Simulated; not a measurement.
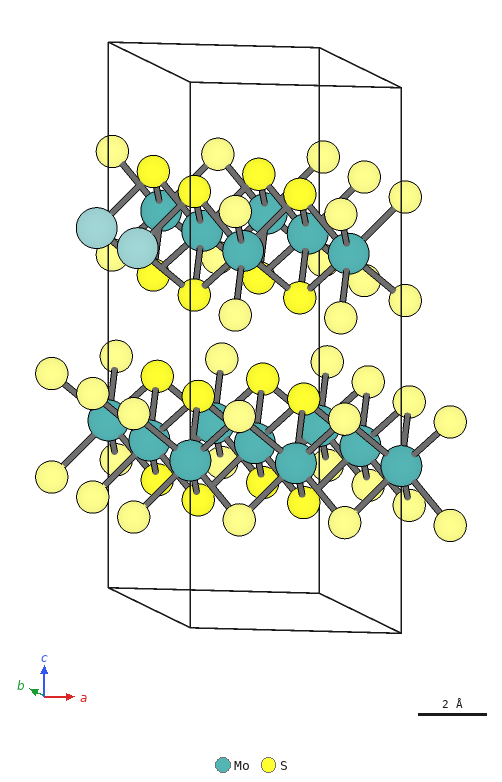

Fig. 1: The input geometry (ball-and-stick view of the 2 × 2 repeat of the cell, with the vacuum cut short, seen slightly off an axis; neighbours outside the cell are drawn fainter). An atom can appear more than once, as a periodic image. Near neighbours in the periodic cell (some may lie outside the picture): Mo has 6 S at 2.40 to 2.41 Å; S has 3 Mo at 2.40 to 2.41 Å.

Single-point calculation, with input and output: MoS₂

MoS₂ (slab, 6 atoms in the cell), computed with DFT, PBE, dispersion d3bj, plane waves, PAW, spin-polarised.

**What the program printed**
```
Engine: dft, aarch64-unknown-linux-gnu
Pseudopotentials: kind: paw
Pseudopotential: Mo, paw, valence charge 14, recommended cutoff 420 eV (normal), Mo.paw
Pseudopotential: S, paw, valence charge 6, recommended cutoff 420 eV (normal), S.paw
Functional definition: PBE
  parameter kappa = 0.804
  parameter beta = 0.06672455060314922
  exchange = pbe_x(kappa = kappa, mu = beta*pi^2/3)
  correlation = pbe_c(beta = beta)
Crystal: 6 atoms, lattice volume = 388.847 Å³
Basis set: ecut = 420 eV, 7519 PW (Γ), exchange–correlation on 48×48×640 points (8 copies of the dense FFT grid, shifted against one another)
Bands: 37, of which v1, the nominal top of the filled ones, is band 26 counted from 1 (25 counted from 0)
Symmetry: 2 space group operations
Space group: Cm (ITA 8), of the structure as read, at distance tolerance 7.3e-5 Å
Magnetic group: BNS 8.32 (UNI 39), of the structure as read, at distance tolerance 7.3e-5 Å
k-points: 43 of 144 (time reversal used)
Non-local potential: Mo, projectors of the file, l = 0: 3, l = 1: 2, l = 2: 2, l = 3: 1
Non-local potential: S, projectors of the file, l = 0: 2, l = 1: 2, l = 2: 2
PAW form: soft (Blöchl's): semilocal exchange-correlation on the pseudo side does not see the compensation charge
PAW one-centre angular grid: Mo, 590 points (default); XC on 64 Gauss nodes
PAW one-centre angular grid: S, 110 points (default); XC on 64 Gauss nodes
Initial density: superposition of atomic densities (neutral atoms: chi_scale 0, normalization atom)
Starting moments: Σ|m| = 9 μB on 6 of 6 sites
Initial wavefunctions: pseudopotential atomic-orbital guess
Functional: x = pbe(κ = 0.804, μ = 0.2195149727645171), c = pbe(β = 0.06672455060314922)
SCF iter   1: F=—  HF=-13527.865939 eV  |F-HF|=—  |Δ(HF+E_count)|=         —  Δρ=3.81e-2 (↑3.81e-2 ↓3.08e-2)  dr2=4.91e0  dr2_m=3.36e0  M=0.000 μB ∫|m|=0.287 μB  β_m=0.30  ethr=3.10e-3  ⟨swp⟩=21.1  Hψ=29182  notcnv=0
Mixer restart at iter 1: flushing history
preconditioner: auto → Resta (q_TF=auto, 1.951 Å⁻¹)  ε∞=2.4  [insulator: Δε(μ)=0.768 eV  Ē_g=9.640 eV  σ=0.020 eV  W_gap=1.00  n_scr=28 (ndim 8)  ℏωp=11.3 eV  f_vac=0.703  D(μ)=0.00/eV (n_scr^D=0)  ε∞_Penn≈2.4  vacuum switching on, ρ_ref=6.7e-3 e/Å³]
spin=Collinear: Resta preconditioning applied to the charge; magnetization (m = ρ↑ − ρ↓) channel mixes plain (no charge-response kernel on spin).
SCF iter   2: F=—  HF=-13527.485638 eV  |F-HF|=—  |Δ(HF+E_count)|=   3.80e-1  Δρ=2.53e-2 (↑2.53e-2 ↓2.16e-2)  dr2=1.50e0  dr2_m=1.65e0  M=0.000 μB ∫|m|=0.199 μB  β_m=0.55  ethr=3.10e-3  ⟨swp⟩=3.9  Hψ=7831  notcnv=0  defer=220
SCF iter   3: F=—  HF=-13527.719052 eV  |F-HF|=—  |Δ(HF+E_count)|=   2.33e-1  Δρ=4.16e-3 (↑4.16e-3 ↓3.72e-3)  dr2=3.92e-2  dr2_m=4.40e-2  M=0.000 μB ∫|m|=0.054 μB  β_m=0.63  ethr=2.89e-3  ⟨swp⟩=3.2  Hψ=7054  notcnv=0  defer=250
SCF iter   4: F=—  HF=-13527.743414 eV  |F-HF|=—  |Δ(HF+E_count)|=   2.44e-2  Δρ=6.56e-4 (↑5.94e-4 ↓6.56e-4)  dr2=9.38e-3  dr2_m=1.73e-4  M=0.000 μB ∫|m|=0.015 μB  β_m=0.58  ethr=7.54e-5  ⟨swp⟩=4.8  Hψ=9912  notcnv=0  defer=250
SCF iter   5: F=—  HF=-13527.742557 eV  |F-HF|=—  |Δ(HF+E_count)|=   8.57e-4  Δρ=2.76e-4 (↑2.76e-4 ↓1.88e-4)  dr2=1.30e-3  dr2_m=5.62e-5  M=0.000 μB ∫|m|=0.009 μB  β_m=0.62  ethr=1.80e-5  ⟨swp⟩=3.8  Hψ=6835  notcnv=0  defer=250
SCF iter   6: F=—  HF=-13527.742645 eV  |F-HF|=—  |Δ(HF+E_count)|=   8.79e-5  Δρ=1.24e-4 (↑1.24e-4 ↓1.05e-4)  dr2=3.10e-4  dr2_m=1.78e-5  M=0.000 μB ∫|m|=0.005 μB  β_m=0.67  ethr=2.50e-6  ⟨swp⟩=3.3  Hψ=6169  notcnv=0  defer=250
SCF iter   7: F=—  HF=-13527.742717 eV  |F-HF|=—  |Δ(HF+E_count)|=   7.26e-5  Δρ=4.30e-5 (↑4.30e-5 ↓3.91e-5)  dr2=3.91e-5  dr2_m=2.40e-6  M=0.000 μB ∫|m|=0.002 μB  β_m=0.83  ethr=5.96e-7  ⟨swp⟩=2.6  Hψ=5023  notcnv=0  defer=250
SCF iter   8: F=—  HF=-13527.742733 eV  |F-HF|=—  |Δ(HF+E_count)|=   1.60e-5  Δρ=1.58e-5 (↑1.58e-5 ↓1.46e-5)  dr2=2.91e-5  dr2_m=1.20e-7  M=0.000 μB ∫|m|=0.001 μB  β_m=0.63  ethr=7.53e-8  ⟨swp⟩=3.3  Hψ=6315  notcnv=0  defer=250
SCF iter   9: F=—  HF=-13527.742733 eV  |F-HF|=—  |Δ(HF+E_count)|=   2.74e-7  Δρ=5.53e-6 (↑5.53e-6 ↓5.20e-6)  dr2=6.42e-7  dr2_m=2.77e-8  M=0.000 μB ∫|m|=0.000 μB  β_m=0.78  ethr=5.59e-8  ⟨swp⟩=2.2  Hψ=3765  notcnv=0  defer=250
SCF iter  10: F=—  HF=-13527.742733 eV  |F-HF|=—  |Δ(HF+E_count)|=   6.15e-7  Δρ=2.40e-6 (↑1.90e-6 ↓2.40e-6)  dr2=1.29e-7  dr2_m=2.82e-9  M=0.000 μB ∫|m|=0.000 μB  β_m=0.72  ethr=1.23e-9  ⟨swp⟩=3.6  Hψ=7181  notcnv=0  defer=250
SCF iter  11: F=—  HF=-13527.742733 eV  |F-HF|=—  |Δ(HF+E_count)|=   6.99e-9  Δρ=8.08e-7 (↑5.81e-7 ↓8.08e-7)  dr2=9.73e-9  dr2_m=4.18e-10  M=0.000 μB ∫|m|=0.000 μB  β_m=0.70  ethr=2.49e-10  ⟨swp⟩=3.4  Hψ=6282  notcnv=0  defer=250
SCF iter  12: F=-13527.742733 eV  HF=-13527.742733 eV  |F-HF|=7.22e-9  |Δ(HF+E_count)|=   5.28e-9  Δρ=4.20e-7 (↑4.20e-7 ↓3.52e-7)  dr2=8.19e-9  dr2_m=3.98e-11  M=0.000 μB ∫|m|=0.000 μB  ethr=1.87e-11  ⟨swp⟩=18.9  Hψ=19651  notcnv=0
SCF 1 converged in 12 iterations: F = -13527.742733 eV  dr2 = 8.19e-9
  greatest PAW one-centre occupation: 0.998 electrons in one spin orbital (limit 2), on the Mo atom at site 3 (counted from 0), in its partial waves of l = 0
```

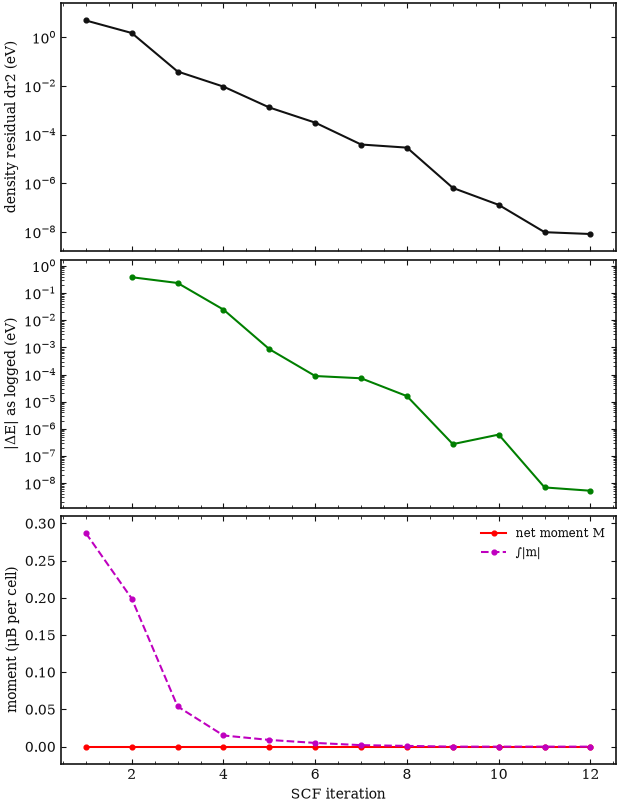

Fig. 2: Convergence of the self-consistent field: density residual dr2, size of the energy change and magnetic moment against the SCF iteration. The residual falls at every step. The net moment stays at 0.0 μB per cell, and ∫|m| falls to zero.

```
WARN: the starting moments were not kept: the SCF closed with an absolute magnetisation of 9.4e-6 μB, where they sum to 9 μB in size (6 sites). That is at most 0.1 of that sum. Measured as dr2_m measures the in/out step, that magnetisation stands 5.4e-12 eV from none, at or under the dr2_threshold of 1.0e-7 eV: it is no larger than a step whose dr2_m would equal this threshold. The system may hold no moment; this SCF shows only that its start led to no more than that. To try another start: raise the starting moments (crystal.atoms[].spin, magnetization.per_species, magnetization.initial_magnetization, or on a non-collinear deck that types none of these the spinor_matrix: blocks that start its atoms; where the total moment is fixed, keep their sum and leave initial_magnetization as it is; typed ones take the place of any that the run laid by itself, positive ones on a crystal's lanthanoids without a Hubbard term where scf.initial_density.shell_occupations: [] is typed) or, if the notice of its spin-set hold's release reads "site moments contracting" or "site moments show no strong build", lengthen the hold (scf.mixing.spin_hold: { on: { confirm: 4 } }). Each may lead to a state that holds a moment. A second SCF, from the converged charge density, with the starting moments and any scf.initial_density.shell_occupations laid on it anew, would have followed, and was not run: the deck does not ask for one (magnetization.retry_lost_moments is false, the default). To let it run, set magnetization.retry_lost_moments: true and run the deck again, where that key's refused combinations let it; where memory then withholds it, that run's warning says so.
SCF converged after 12 iterations
Magnetization: 0.0000 μB (26.0000 up, 26.0000 down)
Absolute magnetization: 0.0000 μB (∫|ρ↑−ρ↓|, with the PAW one-centre terms)
Spin contamination: 0.0000 ħ² per cell (⟨S²⟩ above its minimum at these occupations)
Per-site moments (μB) at R_I (Å): [(4.396697336018241e-8, 0.9897449549212188), (1.0102377573662093e-6, 0.9897449549212188), (-8.109982572208129e-7, 0.9909172560192631), (1.2289198190780643e-6, 0.9897449549212178), (-7.824900445350133e-7, 0.9909172560192638), (-5.741172335718935e-7, 0.9897449549212178)]
Free energy (F): -13527.742733 eV
Harris-Foulkes:  -13527.742733 eV  (|F-HF|=7.22e-9)
Internal energy: -13527.742733 eV  (E = F + TS)
E sigma→0 (E₀):  -13527.742733 eV
Fermi energy:    -4.873896 eV
--- Per-component energies (eV) ---
  E_band       = -1152.161984
  E_kinetic    = 1313.054583
  E_local      = -213013.909971  (includes V_loc(G=0)·N_el)
  E_nonlocal   = 398.389770
  E_hartree    = 105633.746526
  E_xc         = -757.361661
  E_vxc        = -810.450016  (∫ρ·V_xc dr)
  E_paw        = -8803.126798  (= ΣΔE_a)
  E_vpaw       = -306.762865  (= ΣTr[D̂ρ^β])
  E_aug_tail   = 0.000079  (compensation charges beyond the density's cutoff)
  E_ewald      = 101703.646869
  E_disp       = -2.182129  (pairwise vdW)
  E_smearing   = -0.000000  (= −TS)
  E_closure    = 0.000000  (closes the sum)
  Σ components = -13527.742733   (vs F -13527.742733, Δ=0.00e0)
--- Forces (eV/Å), atoms counted from 1 ---
  atom   1  Mo    -0.00000000     0.06806924    -0.00135332
  atom   2  S     -0.00000000     0.00234670    -0.00510932
  atom   3  S     -0.00000000     0.00060669     0.00683534
  atom   4  Mo     0.00000000    -0.06806934     0.00136665
  atom   5  S      0.00000000    -0.00060676    -0.00683105
  atom   6  S      0.00000000    -0.00234656     0.00510015
  max |Σ_I F_I| component: 8.46e-6 eV/Å
--- 2D stress c σ (N/m, compression-positive) ---
       -0.160650       0.000000       0.000000
        0.000000      -0.276484       0.000000
        0.000000       0.000000       0.000000
  P = ½ c Tr σ = -0.2186 N/m
--- Band table (eV; the first three rows and the last of 86) ---
  k-point 0 ↑: bands = ["-66.7557", "-66.7557", "-40.9147", "-40.9146", "-40.6724", "-40.6724", "-40.6715", "-40.6715", "-20.1544", "-20.0617", "-18.8690", "-18.7195", "-11.8383", "-11.4346", "-8.5078", "-8.5045", "-8.5038", "-8.4986", "-8.2404", "-7.3900", "-7.3868", "-7.3716", "-7.3687", "-7.3347", "-6.1862", "-5.5831", "-3.1097", "-3.1031", "-3.0911", "-3.0560", "-2.8702", "-2.8523", "-2.8397", "-2.8375", "-0.4405 (-0.4422°)", "-0.4294", "0.3504"]
  k-point 1 ↑: bands = ["-66.7529", "-66.7529", "-40.9091", "-40.9091", "-40.6996", "-40.6996", "-40.6787", "-40.6787", "-20.0481", "-19.9556", "-18.8223", "-18.6770", "-11.7181", "-11.3149", "-8.7466", "-8.7367", "-8.5257", "-8.3937", "-8.3871", "-8.0030", "-7.5608", "-7.5518", "-7.2483", "-6.8861", "-6.2041", "-5.6775", "-3.2561", "-3.2179", "-3.1600", "-3.0662", "-3.0039", "-2.9600", "-2.9154", "-2.8620", "-0.2770 (-0.2790°)", "-0.2719", "0.6233"]
  k-point 2 ↑: bands = ["-66.7452", "-66.7452", "-40.8940", "-40.8940", "-40.7757", "-40.7756", "-40.6961", "-40.6961", "-19.7450", "-19.6539", "-18.6892", "-18.5563", "-11.4119", "-11.0195", "-9.2912", "-9.2756", "-9.0633", "-8.7098", "-8.0892", "-8.0764", "-7.9569", "-7.9436", "-7.2688", "-6.7962", "-6.3600", "-6.0233", "-3.7267", "-3.4711", "-3.3319", "-3.2819", "-3.2191", "-3.1275", "-2.5126", "-2.4490", "0.1368 (0.1349°)", "0.1396", "1.0574"]
  k-point 42 ↓: bands = ["-66.7135", "-66.7134", "-41.0046", "-41.0046", "-40.8433", "-40.8433", "-40.8317", "-40.8316", "-18.2260", "-18.1442", "-18.0107", "-17.9403", "-11.1645", "-11.0641", "-10.9325", "-10.8786", "-9.7335", "-9.4941", "-9.2942", "-9.0692", "-8.8760", "-8.8317", "-7.6471", "-7.5077", "-6.4596", "-6.4082", "-3.8373", "-3.5844", "-3.0463", "-2.9727", "-2.9203", "-2.6955", "-1.3589", "-1.0468", "1.3865", "1.8693", "2.3723"]
  ° read free of the cell's end (the report's vacuum.weakly_bound_levels)
```

This output came from the following input.

**Input**
```yaml
crystal:
  lattice:
    - [3.1538117967, 0.0, 0.0]
    - [-1.5769058984, 2.7312811347, 0.0]
    - [0.0, 0.0, 45.141536896]
  atoms:
    - { symbol: Mo, position: [0.0, 0.0, 0.4292091566], spin: 2.0 }
    - { symbol: S, position: [0.3342626665, 0.668525333, 0.4638886187], spin: 2.0 }
    - { symbol: S, position: [0.3332198858, 0.6664397716, 0.3944824322], spin: 1.0 }
    - { symbol: Mo, position: [0.5, 0.0, 0.5707908434], spin: 2.0 }
    - { symbol: S, position: [0.1667801142, 0.3335602284, 0.6055175678], spin: 1.0 }
    - { symbol: S, position: [0.1657373335, 0.331474667, 0.5361113813], spin: 1.0 }
  periodic: [true, true, false]
basis:
  ecutwfc: 420
kpoints:
  mp_grid: { grid: [12, 12, 1] }
hamiltonian:
  xc: pbe
  dispersion: d3bj
scf:
  occupations: { method: gaussian, width: 0.02 }
output:
  forces: true
  eigenvalues: true
  stress: true
magnetization:
  spin_polarized: true
```

Launched with:
```bash
dft run input.yaml --threads 2 --pin off --max-ram 5120MiB --backend cpu --events-out ev --progress --plain --runs-dir out
```

**Summary**

| quantity | value |
| --- | --- |
| outcome | converged |
| electrons treated | 52 |
| free energy | −13527.7427 eV |
| Fermi energy | −4.874 eV |
| gap on the k-point mesh | 1.42 eV |
| net moment of the cell | 0.00 μB |
| integrated absolute moment | 0.00 μB |
| largest force (length of the vector) | 0.068 eV/Å |
| hardware | 2 threads of Arm Neoverse V2, 24 GiB of memory available, shared host |
| wall time | 72 s (CPU time 2.4 min) |
| peak memory | 1.2 GiB |

Settings chosen away from the usual ones: magnetization set to {"spin_polarized": true}. The program warns: some starting moments were not kept.
